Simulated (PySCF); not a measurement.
**Run report: C2H7NSSi2, core-level calculation**

- system: C2H7NSSi2, SMILES CS[SiH2][SiH2]C#N
- method: delta-SCF UKS SCAN, pcX-1 on the ionised atom, pcseg-1 elsewhere, spin-free X2C (PySCF 2.14.0)

Figures and captions count atoms from 1; the log counts them from 0 in places.

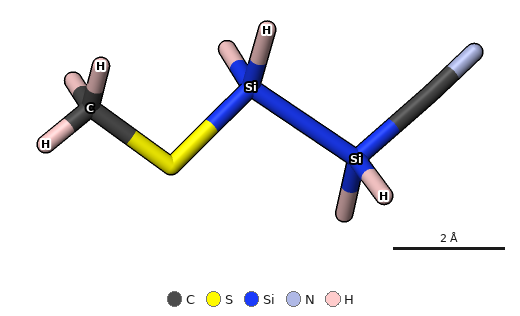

*The structure as given in the input (stick view, seen at a tilt).*

Bond lengths as drawn: C–H 1.10 Å, C–N 1.16 Å, C–S 1.82 Å, C–Si 1.86 Å, H–Si 1.49 to 1.50 Å, Si–Si 2.34 Å and S–Si 2.14 Å.

### The input
```
{"job": {"kind": "xps", "basis": "pcX-1"}, "charge": 0, "multiplicity": 1}
C     -2.885862     0.096929    -0.278237
S     -1.445550    -0.718582    -1.039565
Si     0.169649     0.261757    -0.038904
Si     2.083049    -0.695246    -0.997691
C      3.555895     0.082171    -0.171358
N      4.447006     0.593867     0.366965
H     -2.880720     1.178654    -0.471498
H     -2.926079    -0.091893     0.803789
H     -3.776160    -0.342421    -0.747972
H      0.160196     0.020450     1.437253
H      0.172636     1.738838    -0.275155
H      2.160552    -2.162838    -0.755117
H      2.187297    -0.397295    -2.453650
```

The first line tells a small driver script what to run in PySCF; the rest is the geometry in Å.

Launch command:
```bash
OMP_NUM_THREADS=1 python <driver script> task.json out
```

### Log
```
ground state, core basis on atom 0 (C), 141 functions
  cycle   1  E = -1114.32438589  |g| = 4.09e-01
  cycle   2  E = -1114.15190573  |g| = 9.01e-01
  cycle   3  E = -1114.35809890  |g| = 2.47e-01
  cycle   4  E = -1114.37238548  |g| = 4.68e-02
  cycle   5  E = -1114.37294915  |g| = 1.78e-02
  cycle   6  E = -1114.37304936  |g| = 3.10e-03
  cycle   7  E = -1114.37305104  |g| = 1.41e-03
  cycle   8  E = -1114.37305142  |g| = 4.81e-04
  E(ground) = -1114.45616607 Eh
hole in C 1s of atom 0
  cycle   1  E = -1103.08125958  |g| = 1.50e+00
  cycle   2  E = -1101.16123081  |g| = 2.19e+00
[... 130 cycles left out ...]
  cycle   6  E = -1098.40508233  |g| = 9.24e-01
  cycle   7  E = -1099.48177917  |g| = 7.22e-02
  cycle   8  E = -1099.48437616  |g| = 6.70e-02
  cycle   9  E = -1099.48697738  |g| = 1.99e-02
  cycle  10  E = -1099.48745478  |g| = 6.08e-03
  cycle  11  E = -1099.48749148  |g| = 3.61e-03
  cycle  12  E = -1099.48750408  |g| = 1.75e-03
  cycle  13  E = -1099.48750810  |g| = 1.20e-03
  cycle  14  E = -1099.48750946  |g| = 5.10e-04
  cycle  15  E = -1099.48751066  |g| = 1.91e-04
  E(ion) = -1099.56964491 Eh   <S^2> = 0.8187   hole on atom = 1.000   binding energy = 405.103 eV
```

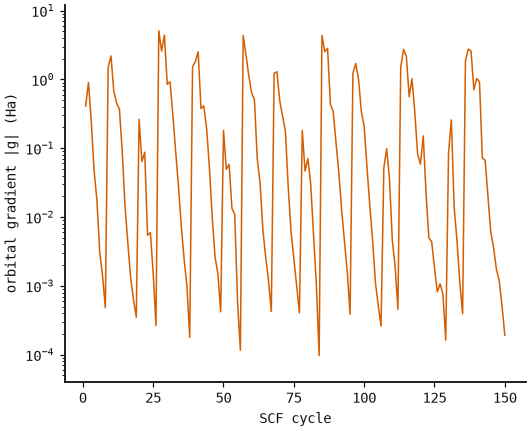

*Convergence of the self-consistent field: orbital gradient |g| against the SCF cycle.*

All cycles printed in the log are drawn one after another.

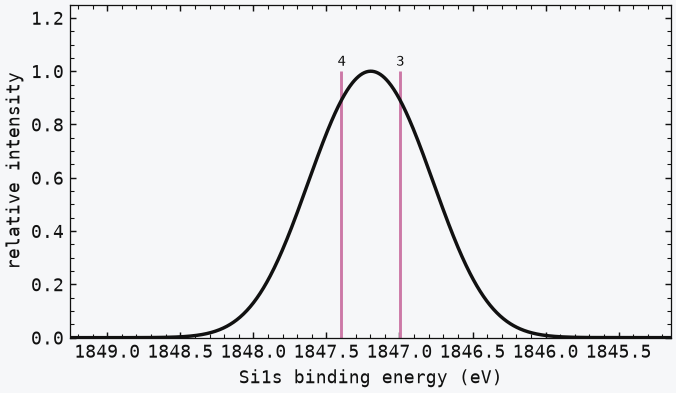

*Si1s binding energies by ΔSCF of the atoms computed, labelled by atom number, with a Gaussian envelope of 0.8 eV full width.*

They run from 1847.00 eV (atom 3) to 1847.40 eV (atom 4).

### Results in brief

| quantity | value |
| --- | --- |
| outcome | converged |
| hardware | 1 CPU thread, shared host |
| wall time | 50 s |
| peak memory | 0.59 GiB |

Hardware: one thread of Arm Neoverse V1. The machine was shared with other jobs.
